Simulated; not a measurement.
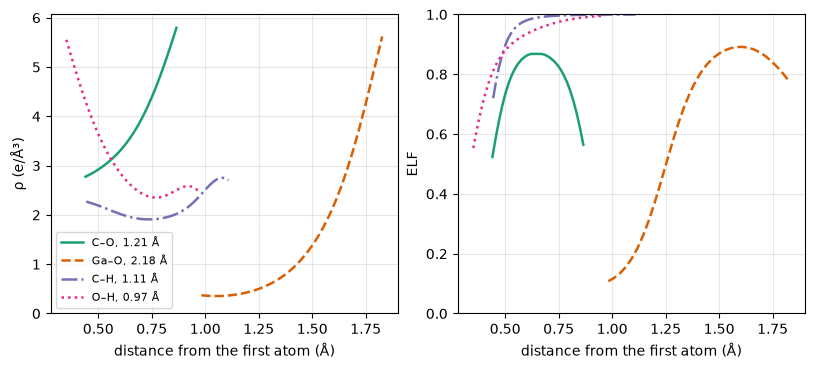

Figure. CH$_{4}$GaO$_{2}$ (charge +1). Total electron density and electron localisation function along straight lines between neighbouring atoms. The curves leave out the atomic cores.

Geometry: PBE0-D3(BJ)/def2-SVP.

Computed with isolated molecule in a Gaussian basis; Kohn-Sham density functional theory, functional PBE0.

Input

```
crystal:
  periodic: [false, false, false]
  atoms:
    - {symbol: C, position_ang: [-1.207232, 1.358071, -1.120681]}
    - {symbol: Ga, position_ang: [-0.257394, -0.321333, 1.587634]}
    - {symbol: O, position_ang: [-1.862901, -1.725377, 1.128026]}
    - {symbol: O, position_ang: [-1.358622, 0.410481, -0.376573]}
    - {symbol: H, position_ang: [-2.167050, -2.532539, 1.567549]}
    - {symbol: H, position_ang: [-2.416806, -1.571564, 0.347562]}
    - {symbol: H, position_ang: [-0.414493, 2.117241, -0.952818]}
    - {symbol: H, position_ang: [-1.867251, 1.492195, -2.001638]}
basis:
  gaussian:
    orbitals: def2-TZVPD
total_charge: 1
hamiltonian:
  xc: pbe0
output: {forces: true, orbitals: {seedname: orbitals}}
```

Launched as:

```sh
dft run input.yaml --threads 2 --pin off --max-ram 4350MiB --events-out events.jsonl --progress --plain --runs-dir runs
```

Compare the contacts.

Answer. C–O (1.21 Å): the density is about 3.3 e/Å³ at the midpoint; the ELF peaks at about 0.85 between the atoms; a short, multiple covalent bond.
Ga–O (2.18 Å): ρ at the midpoint is about 0.36 e/Å³; the ELF peaks at about 0.90 in the valence shell of O, 0.6 Å from its nucleus, and is about 0.20 at the midpoint.
C–H (1.11 Å): ρ at the midpoint is about 2.1 e/Å³; the ELF climbs to about 1 towards the hydrogen, as it does in any bond to H; an ordinary covalent bond to hydrogen.
O–H (0.97 Å): ρ is about 3.8 e/Å³ halfway; the ELF climbs to about 1 towards the hydrogen (an ordinary covalent bond to hydrogen).

The run behind this (8 atoms in its input) needed 6 s on 2 threads of Arm Neoverse V2. The host was shared, and the program was a development build.
